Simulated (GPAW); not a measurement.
**Work function of puckered SnTe monolayer at several levels**

Wanted: work functions and dipole of puckered SnTe monolayer, with the cost of each level. Where a layer proves gapped, the work function hangs on where the smearing puts the Fermi level, and the band edges take its place.

Method: GPAW, PAW setups; layer in a repeated cell with vacuum, relaxation of atoms and in-plane cell, in the first sound run; inputs show where later runs differ, in GPAW 26.7.0.

## 1. Set-up

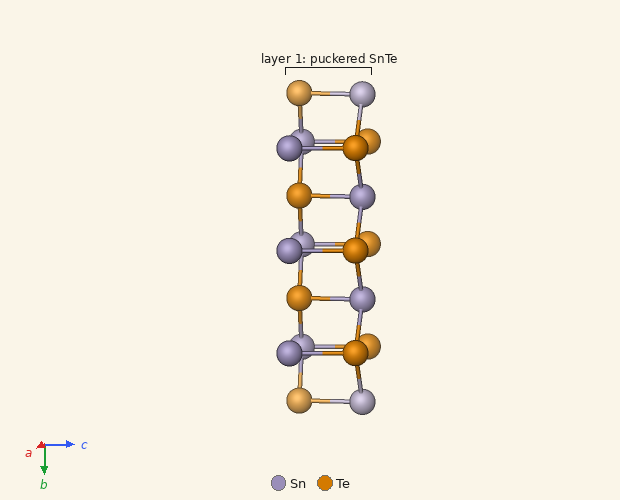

Start, viewed from the side, with the c axis across the page; tin purple, tellurium orange. 1×2×1 cells are drawn. Some periodic images of atoms are drawn too.

The cell holds 4 atoms: 2 Sn and 2 Te. Its edges and angles: a = 4.570 Å, b = 4.550 Å, c = 16.981 Å, α = 90.0°, β = 90.0°, γ = 90.0°. Vacuum lies along c.

## 2. Relaxation

Forces are removed first; all later runs use this geometry.

Input file run.py:

```python
import json
import numpy as np
from ase import Atoms
from ase.filters import FrechetCellFilter
from ase.optimize import BFGS
from gpaw import GPAW, PW

slab = Atoms(
    ['Sn', 'Te', 'Te', 'Sn'],
    positions=[
        [0.27420, 0.00000, 7.00000],
        [2.01080, 2.27500, 7.10000],
        [4.29580, 0.00000, 9.88080],
        [2.55920, 2.27500, 9.98080]],
    cell=[[4.57, 0.0, 0.0], [0.0, 4.55, 0.0], [0.0, 0.0, 16.9808]],
    pbc=[True, True, True])

slab.calc = GPAW(mode=PW(600), xc='PBE', kpts={'size': (6, 6, 1), 'gamma': True},
                 occupations={'name': 'fermi-dirac', 'width': 0.05}, nbands='200%',
                 convergence={'density': 1e-05}, maxiter=200,
                 symmetry={'tolerance': 1e-3}, txt='slab.txt')
result = {}
# The in-plane cell is free; stress needs a cell that repeats along all three vectors
path = []
opt = BFGS(FrechetCellFilter(slab, mask=[1, 1, 0, 0, 0, 1]), maxstep=0.2)
opt.attach(lambda: path.append((slab.get_potential_energy(), slab.positions.tolist(), slab.get_forces().tolist())))
result['relaxed'] = bool(opt.run(fmax=0.02, steps=45))
result['path'] = path
result['cell'] = slab.cell.tolist()
print('in-plane lattice', slab.cell.cellpar().round(4)[[0, 1, 5]])
energy = slab.get_potential_energy()
fermi = slab.calc.get_fermi_level()
v = slab.calc.get_electrostatic_potential().mean((0, 1)) - fermi
n = slab.calc.get_pseudo_density().mean((0, 1))
L = slab.cell[2, 2]
z = np.arange(len(v)) * L / len(v)
low, high = slab.positions[:, 2].min(), slab.positions[:, 2].max()
below, above = np.interp([low - 4.8, high + 4.8], z, v)
slopes = [np.interp(x, z, np.gradient(v, z)) for x in (low - 4.8, high + 4.8)]
eps = np.array([[slab.calc.get_eigenvalues(k, s) for k in range(len(slab.calc.get_ibz_k_points()))]
                for s in range(slab.calc.get_number_of_spins())]) - fermi
top, bottom = eps[eps < 0].max(), eps[eps > 0].min()
dipole = slab.get_dipole_moment()[2]
print(f'energy {energy:.4f} eV, Fermi level {fermi:.4f} eV, dipole {dipole:.5f} e A')
print(f'potential 4.8 A off the faces, from the Fermi level: lower {below:.4f} eV, upper {above:.4f} eV')
print(f'slope of the potential there: lower {slopes[0]:.5f}, upper {slopes[1]:.5f} eV/A')
print(f'nearest levels on the mesh: {top:.4f} and {bottom:.4f} eV')
print('magnetic moment', round(slab.get_magnetic_moment(), 3))
result.update(energy=energy, fermi=fermi, dipole=dipole, below=below, above=above, slopes=slopes, edges=[top, bottom],
              z=z.tolist(), v=v.tolist(), n=n.tolist(), positions=slab.positions.tolist(),
              forces=slab.get_forces(apply_constraint=False).tolist(), moments=slab.get_magnetic_moments().tolist())
json.dump(result, open('result.json', 'w'))
```

Command:

```sh
$ OMP_NUM_THREADS=1 OPENBLAS_NUM_THREADS=1 python run.py
```

The log of the run:

```text
Step          Energy          fmax
BFGS:    0      -15.070723        1.003091
BFGS:    1      -15.146012        0.846730
BFGS:    2      -15.329849        0.224782
BFGS:    3      -15.340570        0.228751
BFGS:    4      -15.344201        0.273588
BFGS:    5      -15.349081        0.293302
BFGS:    6      -15.358730        0.266539
BFGS:    7      -15.370463        0.207465
BFGS:    8      -15.378040        0.182604
BFGS:    9      -15.381621        0.184307
BFGS:   10      -15.384930        0.164838
BFGS:   11      -15.386962        0.159805
BFGS:   12      -15.389783        0.151987
BFGS:   13      -15.394397        0.118571
BFGS:   14      -15.396610        0.133736
BFGS:   15      -15.397813        0.128661
BFGS:   16      -15.399547        0.101960
BFGS:   17      -15.401294        0.091548
BFGS:   18      -15.402640        0.082672
BFGS:   19      -15.403398        0.052680
BFGS:   20      -15.403543        0.032936
BFGS:   21      -15.403574        0.030312
BFGS:   22      -15.403701        0.022602
BFGS:   23      -15.403878        0.019700
in-plane lattice [ 4.6255  4.525  90.    ]
energy -15.4039 eV, Fermi level -0.1872 eV, dipole -0.00047 e A
potential 4.8 A off the faces, from the Fermi level: lower 3.7889 eV, upper 3.7889 eV
slope of the potential there: lower -0.00018, upper 0.00017 eV/A
nearest levels on the mesh: -0.5970 and 0.6572 eV
magnetic moment 0.0
```

Elapsed: 51 min, on 1 thread of Arm Neoverse V1, shared host; peak memory 1 GiB.

This step gave:

```
dipole along the normal                    : -4.71e-4 e·Å
levels nearest the Fermi level on the mesh : -0.5970, 0.6572 eV from the Fermi level
```

Table of electrostatic potential energy of an electron (without an applied field's), less the Fermi level, planar mean by z:

```
z (Å)  electrostatic potential energy of an electron (without an applied field's), less the Fermi level, planar mean (eV)
    0                                                                                                                3.79
    1                                                                                                                3.79
    2                                                                                                                3.79
    3                                                                                                                3.79
    4                                                                                                                3.77
    5                                                                                                                3.55
    6                                                                                                             0.00365
    7                                                                                                               -19.4
    8                                                                                                              -0.940
    9                                                                                                               -1.14
   10                                                                                                               -19.4
   11                                                                                                               0.183
   12                                                                                                                3.56
   13                                                                                                                3.78
   14                                                                                                                3.79
   15                                                                                                                3.79
   16                                                                                                                3.79
```

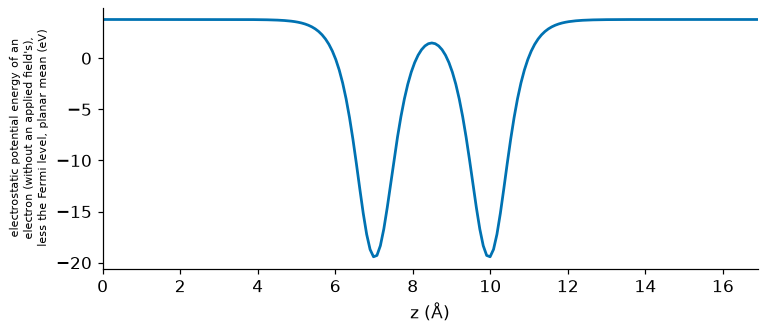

Electrostatic potential energy of an electron (without an applied field's), less the Fermi level, planar mean, plotted against z.

Pseudo valence density, planar mean against z:

```
z (Å)  pseudo valence density, planar mean (e/Å³)
    3                                      4.0e-5
    4                                      6.5e-4
    5                                      0.0106
    6                                       0.140
    7                                       0.664
    8                                       0.168
    9                                       0.174
   10                                       0.644
   11                                       0.135
   12                                     0.00993
   13                                      6.1e-4
   14                                      3.8e-5
```

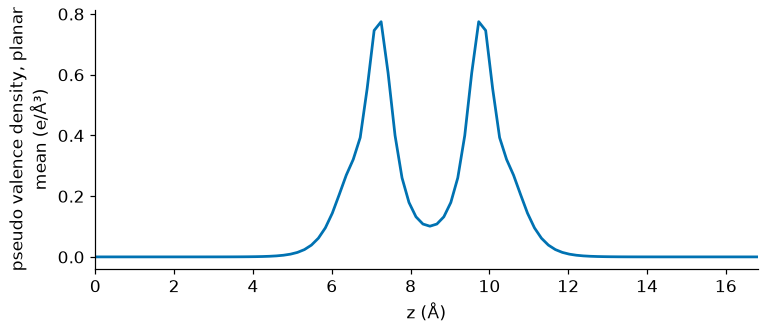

Pseudo valence density, planar mean against z.

The relaxation lowered the energy of the cell by 0.333 eV (energies extrapolated to zero smearing; the optimiser's log prints free energies). The largest force left on a free atom is 0.020 eV/Å.

## 3. Plane waves, PBE

With the geometry fixed, the planar mean of the potential gives the vacuum level on each side.

This step: GPAW, PAW setups; slab in vacuum (GPAW 26.7.0).

The cell differs from the one that the last finished run ended in (c 16.981 → 17.156 Å).

Edit run.py of step 2 so:

```diff
@@ -3,4 +3,2 @@
 from ase import Atoms
-from ase.filters import FrechetCellFilter
-from ase.optimize import BFGS
 from gpaw import GPAW, PW
@@ -10,22 +8,15 @@
     positions=[
-        [0.27420, 0.00000, 7.00000],
-        [2.01080, 2.27500, 7.10000],
-        [4.29580, 0.00000, 9.88080],
-        [2.55920, 2.27500, 9.98080]],
-    cell=[[4.57, 0.0, 0.0], [0.0, 4.55, 0.0], [0.0, 0.0, 16.9808]],
-    pbc=[True, True, True])
+        [0.10185, 0.00000, 7.23149],
+        [2.21097, 2.26252, 7.00000],
+        [4.52375, 0.00000, 10.15580],
+        [2.41466, 2.26252, 9.92426]],
+    cell=[[4.62549, -0.0, 0.0], [0.0, 4.52505, 0.0], [0.0, 0.0, 17.1558]],
+    pbc=[True, True, False])
 
-slab.calc = GPAW(mode=PW(600), xc='PBE', kpts={'size': (6, 6, 1), 'gamma': True},
+slab.calc = GPAW(mode=PW(400), xc='PBE', kpts={'size': (6, 6, 1), 'gamma': True},
                  occupations={'name': 'fermi-dirac', 'width': 0.05}, nbands='200%',
                  convergence={'density': 1e-05}, maxiter=200,
+                 poissonsolver={'dipolelayer': 'xy'},
                  symmetry={'tolerance': 1e-3}, txt='slab.txt')
 result = {}
-# The in-plane cell is free; stress needs a cell that repeats along all three vectors
-path = []
-opt = BFGS(FrechetCellFilter(slab, mask=[1, 1, 0, 0, 0, 1]), maxstep=0.2)
-opt.attach(lambda: path.append((slab.get_potential_energy(), slab.positions.tolist(), slab.get_forces().tolist())))
-result['relaxed'] = bool(opt.run(fmax=0.02, steps=45))
-result['path'] = path
-result['cell'] = slab.cell.tolist()
-print('in-plane lattice', slab.cell.cellpar().round(4)[[0, 1, 5]])
 energy = slab.get_potential_energy()
```

The log of the run:

```text
energy -15.1398 eV, Fermi level -0.2235 eV, dipole -0.00047 e A
potential 4.8 A off the faces, from the Fermi level: lower 3.7892 eV, upper 3.7892 eV
slope of the potential there: lower -0.00026, upper 0.00026 eV/A
nearest levels on the mesh: -0.5977 and 0.6578 eV
magnetic moment 0.0
```

Elapsed: 79 s, on 1 thread; peak memory 0.28 GiB.

This step gave:

| Quantity | Value |
| --- | --- |
| dipole along the normal | -4.68e-4 e·Å |
| levels nearest the Fermi level on the mesh | -0.5977, 0.6578 eV from the Fermi level |
| upper work function | 3.789 eV |
| lower work function | 3.789 eV |
| upper ionisation energy | 4.387 eV |

Electrostatic potential energy of an electron (without an applied field's), less the Fermi level, planar mean against z:

```
z (Å)  electrostatic potential energy of an electron (without an applied field's), less the Fermi level, planar mean (eV)
    0                                                                                                                3.79
    1                                                                                                                3.79
    2                                                                                                                3.79
    3                                                                                                                3.79
    4                                                                                                                3.78
    5                                                                                                                3.60
    6                                                                                                               0.799
    7                                                                                                               -18.8
    8                                                                                                               -2.01
    9                                                                                                              -0.257
   10                                                                                                               -19.2
   11                                                                                                              -0.771
   12                                                                                                                3.50
   13                                                                                                                3.77
   14                                                                                                                3.79
   15                                                                                                                3.79
   16                                                                                                                3.79
   17                                                                                                                3.79
```

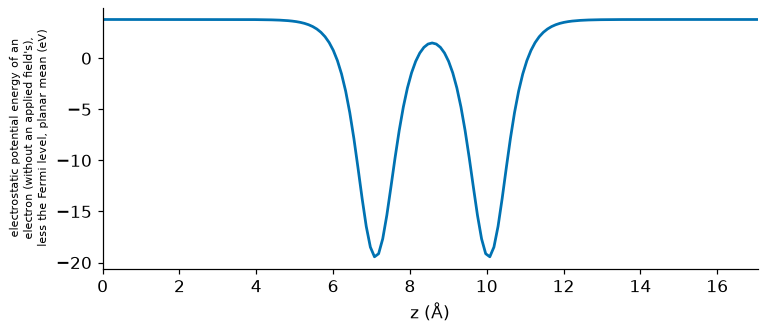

Electrostatic potential energy of an electron (without an applied field's), less the Fermi level, planar mean, plotted against z.

Table of pseudo valence density, planar mean by z:

```
z (Å)  pseudo valence density, planar mean (e/Å³)
    2                                      2.1e-6
    4                                      5.1e-4
    6                                       0.115
    8                                       0.202
   10                                       0.709
   12                                      0.0126
   14                                      4.9e-5
```

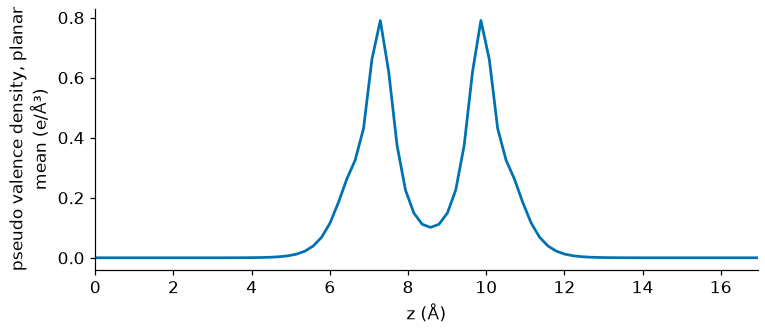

Pseudo valence density, planar mean, plotted against z.

The layer is gapped, so the Fermi level lies somewhere inside the gap, set by smearing and numerics, and these work functions are no property of the material; the band edges below the vacuum level are. The potential is flat to 2.6e-4 eV/Å where it is read, so the vacuum is wide enough.

## 4. Self-consistent run: xc = "LDA"

The same geometry under LDA, to see how far the functional moves the levels against the vacuum.

Edit run.py of step 3 so:

```diff
@@ -15,3 +15,3 @@
 
-slab.calc = GPAW(mode=PW(400), xc='PBE', kpts={'size': (6, 6, 1), 'gamma': True},
+slab.calc = GPAW(mode=PW(400), xc='LDA', kpts={'size': (6, 6, 1), 'gamma': True},
                  occupations={'name': 'fermi-dirac', 'width': 0.05}, nbands='200%',
```

The log of the run:

```text
energy -17.2670 eV, Fermi level -0.5564 eV, dipole -0.00048 e A
potential 4.8 A off the faces, from the Fermi level: lower 4.1053 eV, upper 4.1053 eV
slope of the potential there: lower -0.00022, upper 0.00022 eV/A
nearest levels on the mesh: -0.5881 and 0.6469 eV
magnetic moment 0.0
```

Wall time 77 s (1 thread); peak memory 0.28 GiB.

This step gave:

```yaml
dipole_along_the_normal: -4.78e-4 e·Å
levels_nearest_the_fermi_level_on_the_mesh: -0.5881, 0.6469 eV from the Fermi level
upper_work_function: 4.105 eV
lower_work_function: 4.105 eV
upper_ionisation_energy: 4.693 eV
```

The electrostatic potential energy of an electron (without an applied field's), less the Fermi level, planar mean by z:

```
z (Å)  electrostatic potential energy of an electron (without an applied field's), less the Fermi level, planar mean (eV)
    0                                                                                                                4.11
    1                                                                                                                4.11
    2                                                                                                                4.11
    3                                                                                                                4.10
    4                                                                                                                4.09
    5                                                                                                                3.92
    6                                                                                                                1.13
    7                                                                                                               -18.4
    8                                                                                                               -1.62
    9                                                                                                               0.127
   10                                                                                                               -18.9
   11                                                                                                              -0.430
   12                                                                                                                3.82
   13                                                                                                                4.09
   14                                                                                                                4.10
   15                                                                                                                4.11
   16                                                                                                                4.11
   17                                                                                                                4.11
```

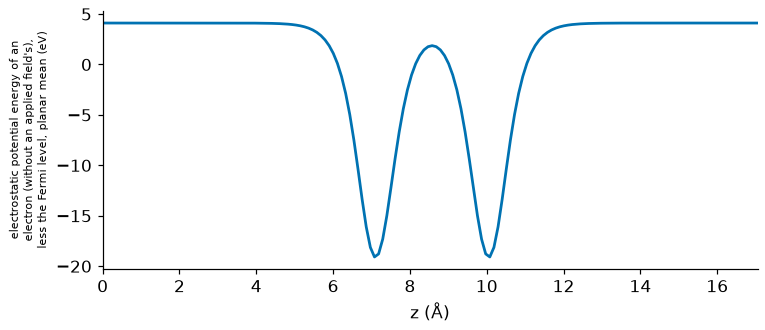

Electrostatic potential energy of an electron (without an applied field's), less the Fermi level, planar mean against z.

Pseudo valence density, planar mean against z:

```
z (Å)  pseudo valence density, planar mean (e/Å³)
    2                                      1.8e-6
    4                                      4.9e-4
    6                                       0.114
    8                                       0.203
   10                                       0.707
   12                                      0.0126
   14                                      4.4e-5
```

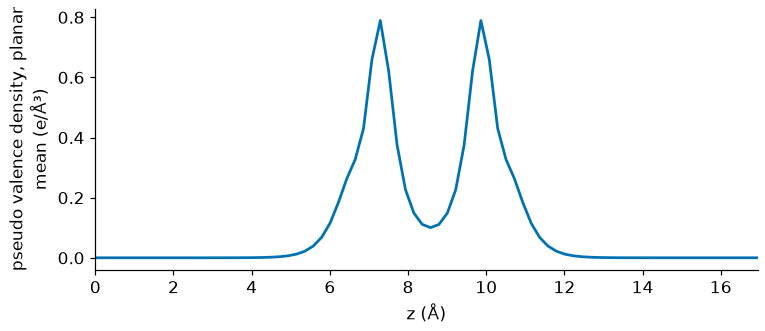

Pseudo valence density, planar mean against z.

Force by atom:

```
atom  x (eV/Å)  y (eV/Å)  z (eV/Å)   size
 Sn1     0.056     0.000     0.272  0.277
 Te2    -0.056     0.000     0.350  0.354
 Te3    -0.056     0.000    -0.350  0.355
 Sn4     0.056     0.000    -0.272  0.277
```

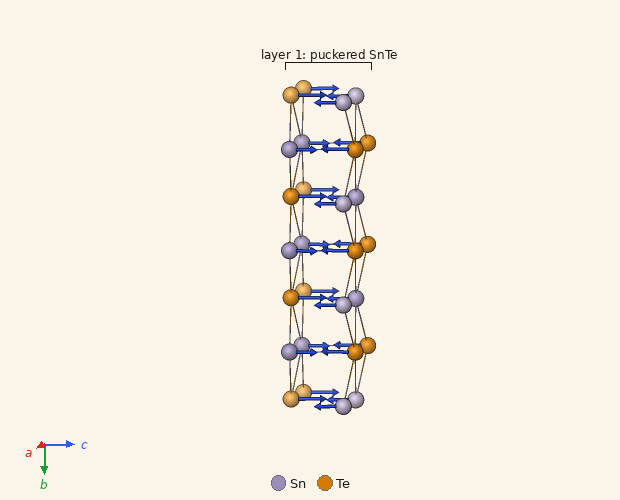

Force as arrows, the longest 0.355 eV/Å. 1×2×1 cells are drawn. Some periodic images of atoms are drawn too.

The highest filled level lies 0.588 eV under the Fermi level, so the ionisation energy from the upper face is 4.105 + 0.588 = 4.693 eV, against 4.387 eV in the base run.

(Continued in part 2 of 3.)

[Logs are printed without paths, hosts, clocks, repeated set-up lines and the standing remarks that a program may print on its own settings, such as how far it seeks lower states.]

[Hosts, paths, dates, database ids (printed as entryN), source tags and the programs' standing remarks are cut or masked in the printed files.]
